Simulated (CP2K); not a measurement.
# A workflow on GeH3Se (SMILES [GeH3][Se])

We compute energy and gradient (GFN2-xTB), then energy and forces, then energy and forces, then energy and gradient, then energy and forces, then energy and forces of GeH3Se. 

Program for the calculation: CP2K 2026.2.

3 further runs of the same task are left out: 2 that didn't finish, 1 set aside as unsound or not needed.

## Step 1: The structure to begin with

The species is GeH3Se (5 atoms), meant as a doublet with charge 0. As SMILES, `[GeH3][Se]`. One bond was lengthened or shortened from a relaxed shape.

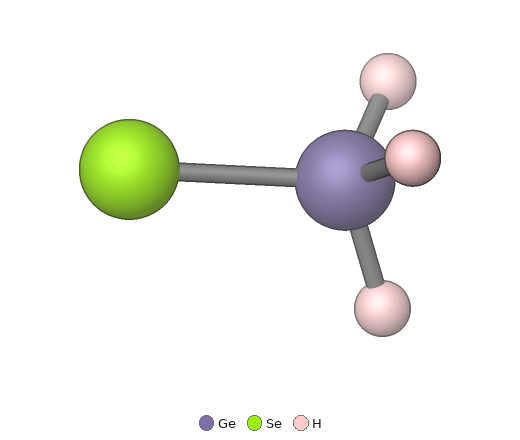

The structure, seen from a chosen angle (germanium purple, selenium green, hydrogen pink).

## Step 2: Energy and gradient at GFN2-xTB (run 1)

calc.inp reads:

```
&GLOBAL
   PROJECT_NAME calc
   RUN_TYPE ENERGY_FORCE
   PRINT_LEVEL MEDIUM
&END GLOBAL

&FORCE_EVAL
   METHOD QUICKSTEP
   &DFT
      MULTIPLICITY 2
      UKS T
      &QS
         METHOD XTB
         EPS_DEFAULT 1.0E-10
         &XTB
            GFN_TYPE TBLITE
            &TBLITE
               METHOD GFN2
            &END TBLITE
            CHECK_ATOMIC_CHARGES F
         &END XTB
      &END QS
      # cluster boundary conditions
      &POISSON
         PERIODIC NONE
         POISSON_SOLVER ANALYTIC
      &END POISSON
      # SCF settings
      &SCF
         SCF_GUESS ATOMIC
         EPS_SCF 1.0E-07
         MAX_SCF 150
         ADDED_MOS 4
         &DIAGONALIZATION
            ALGORITHM STANDARD
         &END DIAGONALIZATION
         &MIXING
            METHOD DIRECT_P_MIXING
            ALPHA 0.4
         &END MIXING
         &SMEAR ON
            METHOD FERMI_DIRAC
            ELECTRONIC_TEMPERATURE [K] 300
         &END SMEAR
      &END SCF
      # extra output
      &PRINT
         &MOMENTS
            PERIODIC F
            REFERENCE COM
            MAX_MOMENT 1
         &END MOMENTS
         &MO ON
            ENERGIES T
            OCCUPATION_NUMBERS T
            NDIGITS 6
            &EACH
               QS_SCF 0
            &END EACH
            ADD_LAST NUMERIC
         &END MO
         &HIRSHFELD OFF
         &END HIRSHFELD
      &END PRINT
   &END DFT
   # structure
   &SUBSYS
      &CELL
         ABC 15 14.4 14.7
         PERIODIC NONE
      &END CELL
      &COORD
         Ge     7.619746     6.998685     7.080219
         Se     6.022674     6.857407     8.720341
         H      7.647466     8.379115     6.494819
         H      7.329696     6.020885     5.979659
         H      8.977326     6.693625     7.642139
      &END COORD
   &END SUBSYS
   &PRINT
      &FORCES ON
      &END FORCES
   &END PRINT
&END FORCE_EVAL
```

On the command line:

```
OMP_NUM_THREADS=1 cp2k.psmp calc.inp > calc.out
```

The log of the run (excerpt; [...] marks lines left out):

```text
CP2K| version string:                                       CP2K version 2026.2
[...]
 GLOBAL| Method name                                                        CP2K
[...]
 GLOBAL| Run type                                                   ENERGY_FORCE
[...]
                             - Atoms:                                          5
[...]
                             - Spherical basis functions:                     21
[...]
 Number of electrons:                                                          7
[...]
  *** SCF run converged in    18 steps ***
[...]
  Fermi energy:                                                -0.37928648619453
[...]
 TB_DIPOLE| Moment [Debye]          0.64577639       0.05751389      -0.66419118
 TB_DIPOLE| Derivative [a.u.]       0.00000000       0.00000000       0.00000000
[...]
 ENERGY| Total FORCE_EVAL ( QS ) energy [hartree]             -6.632990569407411
 FORCES| Atomic forces [hartree/bohr]
 FORCES|   Atom     x               y               z               |f|
 FORCES|      1  1.28333167E-03 -6.32860660E-05 -1.18232520E-03   1.74609226E-03
 FORCES|      2 -1.16118463E-03 -1.21981212E-04  1.19774563E-03   1.67266965E-03
 FORCES|      3  3.56882308E-07  1.07502442E-04 -6.32444312E-05   1.24726743E-04
 FORCES|      4  1.90627050E-05  6.93574911E-05  9.43827703E-05   1.18667416E-04
 FORCES|      5 -1.41566630E-04  8.40734476E-06 -4.65587724E-05   1.49263235E-04
 FORCES| Sum     2.72405796E-17 -1.16958309E-17 -3.46267069E-18
 FORCES| Total atomic force                                       2.98468043E-17
[...]
```

Run time: 0.3 s. Hardware: 1 thread of Arm Neoverse V1, shared host.

## Step 3: Energy and forces at GFN2-xTB (run 2)

qs.inp reads:

```
&GLOBAL
  PROJECT qs
  RUN_TYPE ENERGY_FORCE
  PRINT_LEVEL MEDIUM
&END GLOBAL
&FORCE_EVAL
  METHOD QS
  &DFT
    MULTIPLICITY 2
    LSD T
    &QS
      METHOD XTB
      EPS_DEFAULT 1.0E-10
      &XTB
        GFN_TYPE TBLITE
        &TBLITE
          METHOD GFN2
        &END TBLITE
        CHECK_ATOMIC_CHARGES F
      &END XTB
    &END QS
    &POISSON
      PERIODIC NONE
      POISSON_SOLVER ANALYTIC
    &END POISSON
    &SCF
      SCF_GUESS ATOMIC
      EPS_SCF 1.0E-07
      MAX_SCF 150
      ADDED_MOS 4
      &DIAGONALIZATION
        ALGORITHM STANDARD
      &END DIAGONALIZATION
      &MIXING
        METHOD DIRECT_P_MIXING
        ALPHA 0.4
      &END MIXING
      &SMEAR ON
        METHOD FERMI_DIRAC
        ELECTRONIC_TEMPERATURE [K] 300
      &END SMEAR
    &END SCF
    &PRINT
      &MOMENTS
        PERIODIC F
        REFERENCE COM
        MAX_MOMENT 1
      &END MOMENTS
      &MO ON
        ENERGIES T
        OCCUPATION_NUMBERS T
        NDIGITS 6
        &EACH
          QS_SCF 0
        &END EACH
        ADD_LAST NUMERIC
      &END MO
      &HIRSHFELD OFF
      &END HIRSHFELD
    &END PRINT
  &END DFT
  &SUBSYS
    &CELL
      ABC 15.4 14.4 15.2
      PERIODIC NONE
    &END CELL
    &COORD
      Ge     8.019381     6.998685     7.125204
      Se     6.023040     6.822087     9.175356
      H      8.047101     8.379115     6.539804
      H      7.729331     6.020885     6.024644
      H      9.376960     6.693625     7.687123
    &END COORD
  &END SUBSYS
  &PRINT
    &FORCES ON
    &END FORCES
  &END PRINT
&END FORCE_EVAL
```

On the command line:

```
OMP_NUM_THREADS=1 cp2k.psmp qs.inp > qs.out
```

The log of the run (excerpt; [...] marks lines left out):

```text
CP2K| version string:                                       CP2K version 2026.2
[...]
 GLOBAL| Method name                                                        CP2K
[...]
 GLOBAL| Run type                                                   ENERGY_FORCE
[...]
                             - Atoms:                                          5
[...]
                             - Spherical basis functions:                     21
[...]
 Number of electrons:                                                          7
[...]
  *** SCF run converged in    21 steps ***
[...]
  Fermi energy:                                                -0.36414860916162
[...]
 TB_DIPOLE| Moment [Debye]          1.72180330       0.15299908      -1.76927938
 TB_DIPOLE| Derivative [a.u.]       0.00000000       0.00000000       0.00000000
[...]
 ENERGY| Total FORCE_EVAL ( QS ) energy [hartree]             -6.602307998832582
 FORCES| Atomic forces [hartree/bohr]
 FORCES|   Atom     x               y               z               |f|
 FORCES|      1 -2.44786689E-02 -2.35818134E-03  2.52812443E-02   3.52690737E-02
 FORCES|      2  2.76510537E-02  2.43809444E-03 -2.83944419E-02   3.97085558E-02
 FORCES|      3 -1.60284742E-03  2.33902890E-03  6.23287700E-04   2.90321608E-03
 FORCES|      4 -2.12033638E-03 -1.75757625E-03 -1.13931150E-04   2.75642539E-03
 FORCES|      5  5.50798982E-04 -6.61365750E-04  2.60384109E-03   2.74240270E-03
 FORCES| Sum    -1.75640752E-17 -3.97902197E-17 -3.20923843E-17
 FORCES| Total atomic force                                       5.40525620E-17
[...]
```

Run time: 0.3 s. Hardware: 1 thread of Arm Neoverse V1, shared host.

## Step 4: Energy and forces at GFN2-xTB (run 3)

molecule.inp reads:

```
&GLOBAL
   PROJECT molecule
   RUN_TYPE ENERGY_FORCE
   PRINT_LEVEL MEDIUM
&END

&FORCE_EVAL
   METHOD QS
   &DFT
      MULTIPLICITY 2
      SPIN_POLARIZED T
      &QS
         METHOD XTB
         EPS_DEFAULT 1.0E-10
         &XTB
            GFN_TYPE TBLITE
            &TBLITE
               METHOD GFN2
            &END
            CHECK_ATOMIC_CHARGES F
         &END
      &END
      &POISSON
         PERIODIC NONE
         POISSON_SOLVER ANALYTIC
      &END
      ! SCF settings
      &SCF
         SCF_GUESS ATOMIC
         EPS_SCF 1.0E-07
         MAX_SCF 150
         ADDED_MOS 4
         &DIAGONALIZATION
            ALGORITHM STANDARD
         &END
         &MIXING
            METHOD DIRECT_P_MIXING
            ALPHA 0.4
         &END
         &SMEAR ON
            METHOD FERMI_DIRAC
            ELECTRONIC_TEMPERATURE [K] 300
         &END
      &END
      ! extra output
      &PRINT
         &MOMENTS
            PERIODIC F
            REFERENCE COM
            MAX_MOMENT 1
         &END
         &MO ON
            ENERGIES T
            OCCUPATION_NUMBERS T
            NDIGITS 6
            &EACH
               QS_SCF 0
            &END
            ADD_LAST NUMERIC
         &END
         &HIRSHFELD OFF
         &END
      &END
   &END
   &SUBSYS
      ! box in angstrom
      &CELL
         ABC 15.8 14.4 15.6
         PERIODIC NONE
      &END
      &COORD
         Ge     8.419015     6.998685     7.120188
         Se     6.023406     6.786767     9.580372
         H      8.446734     8.379115     6.534788
         H      8.128964     6.020885     6.019628
         H      9.776594     6.693625     7.682108
      &END
   &END
   &PRINT
      &FORCES ON
      &END
   &END
&END
```

On the command line:

```
OMP_NUM_THREADS=1 cp2k.psmp -i molecule.inp > molecule.out 2>&1
```

The log of the run (excerpt; [...] marks lines left out):

```text
CP2K| version string:                                       CP2K version 2026.2
[...]
 GLOBAL| Method name                                                        CP2K
[...]
 GLOBAL| Run type                                                   ENERGY_FORCE
[...]
                             - Atoms:                                          5
[...]
                             - Spherical basis functions:                     21
[...]
 Number of electrons:                                                          7
[...]
  *** SCF run converged in    46 steps ***
[...]
  Fermi energy:                                                -0.35412315204308
[...]
 TB_DIPOLE| Moment [Debye]          2.40631254       0.21376667      -2.47226585
 TB_DIPOLE| Derivative [a.u.]       0.00000000       0.00000000       0.00000000
[...]
 ENERGY| Total FORCE_EVAL ( QS ) energy [hartree]             -6.564010348917514
 FORCES| Atomic forces [hartree/bohr]
 FORCES|   Atom     x               y               z               |f|
 FORCES|      1 -1.95478376E-02 -1.93737285E-03  2.02225567E-02   2.81926084E-02
 FORCES|      2  1.87386183E-02  1.65468107E-03 -1.92431464E-02   2.69104528E-02
 FORCES|      3 -7.90228185E-04  4.50705193E-03 -1.05769403E-03   4.69645551E-03
 FORCES|      4 -1.78593825E-03 -3.17157368E-03 -2.58242671E-03   4.46288950E-03
 FORCES|      5  3.38538580E-03 -1.05278647E-03  2.66071044E-03   4.43267148E-03
 FORCES| Sum    -1.21430643E-17 -1.56125113E-17  3.77302356E-17
 FORCES| Total atomic force                                       4.26001784E-17
[...]
```

It took 0.37 s on 1 thread of Arm Neoverse V1, shared host.

(Continued in part 2 of 2.)
